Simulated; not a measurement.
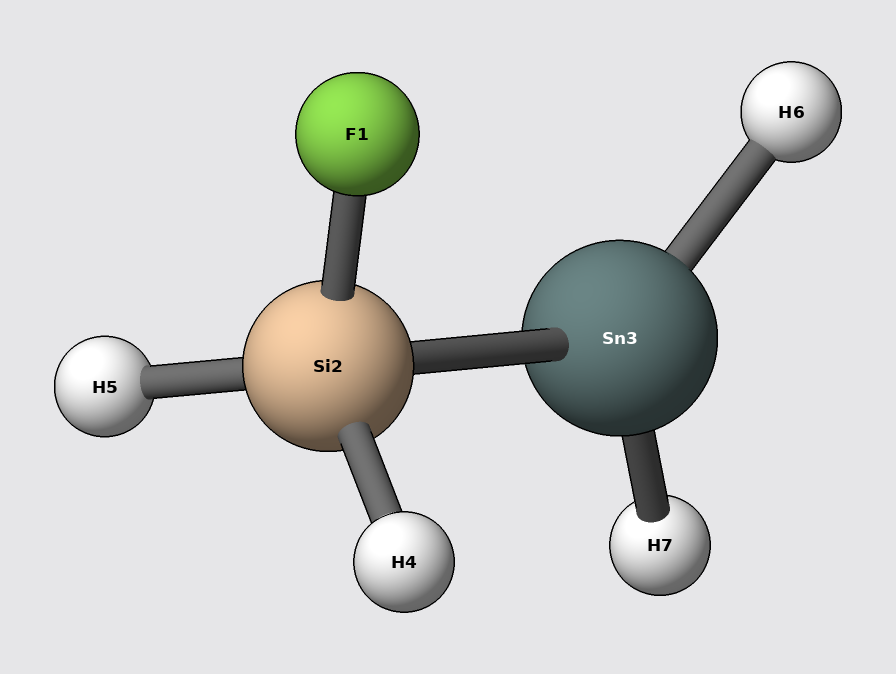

The questions are on Mulliken charges. Charge +1, singlet. Computed geometry: PBE0-D4/def2-TZVP optimisation. No frequency run is at hand to confirm it as a minimum. Properties computed with RKS PBE0-D4/def2-TZVP, core potentials on Sn.

Give the Mulliken charges atom by atom.

```
atom  value (e)
  F1      −0.24
 Si2       0.35
 Sn3       0.57
  H4       0.07
  H5       0.07
  H6       0.09
  H7       0.08
```

Mulliken values depend strongly on the basis set and can even reverse the polarity of a bond.

Cost: the PBE0-D4/def2-TZVP run behind this (7 atoms in its input) took 38 s on 2 threads of Intel Xeon at 2.5 GHz. The host was shared with other jobs. The program was a development build.
